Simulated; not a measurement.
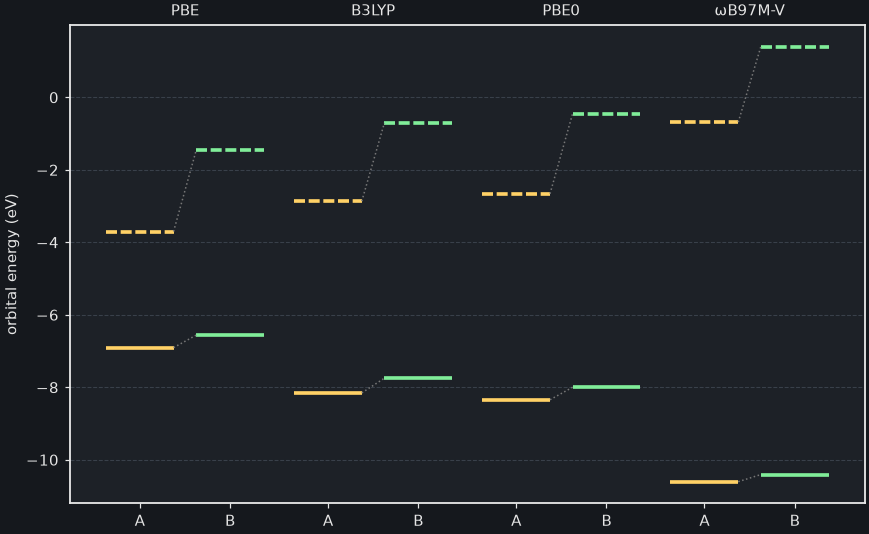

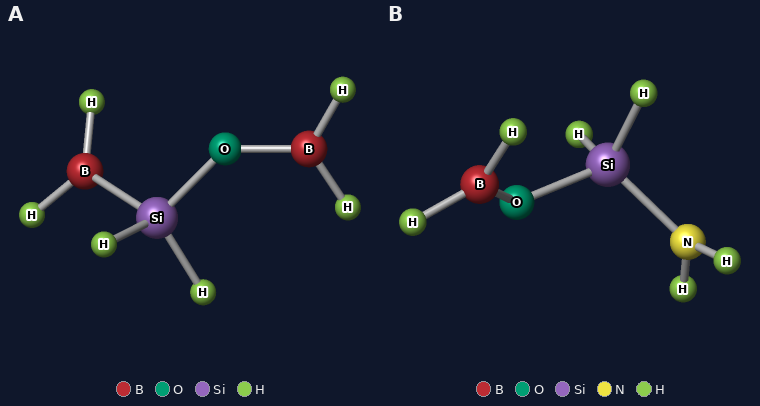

One change: A, B₂SiH₆O (SMILES BO[SiH2]B), becomes B, BSiNH₆O (SMILES BO[SiH2]N). BH₂ on Si is replaced by NH₂. HOMO (solid) and LUMO (dashed) computed in def2-TZVPP at PBE0-D4/def2-TZVP geometries, both minima by their frequencies, gas phase. Empty levels above zero depend strongly on the basis.

What does the change do to HOMO and LUMO?

PBE: the HOMO rises by 0.34 eV, the LUMO rises by 2.24 eV, and the separation goes from 3.20 to 5.10 eV. B3LYP: the HOMO rises by 0.41 eV, the LUMO rises by 2.16 eV, and the separation goes from 5.29 to 7.04 eV. PBE0: the HOMO rises by 0.35 eV, the LUMO rises by 2.21 eV, and the separation goes from 5.68 to 7.55 eV. ωB97M-V: the HOMO rises by 0.20 eV, the LUMO rises by 2.08 eV, and the separation goes from 9.92 to 11.81 eV.

Do the functionals agree on the effect?

They agree on the direction for both levels; the HOMO shift lies between 0.20 and 0.41 eV and the LUMO shift between 2.08 and 2.24 eV, while the separations themselves differ by up to 6.7 eV between functionals.

Note: one conformer of each flexible molecule.
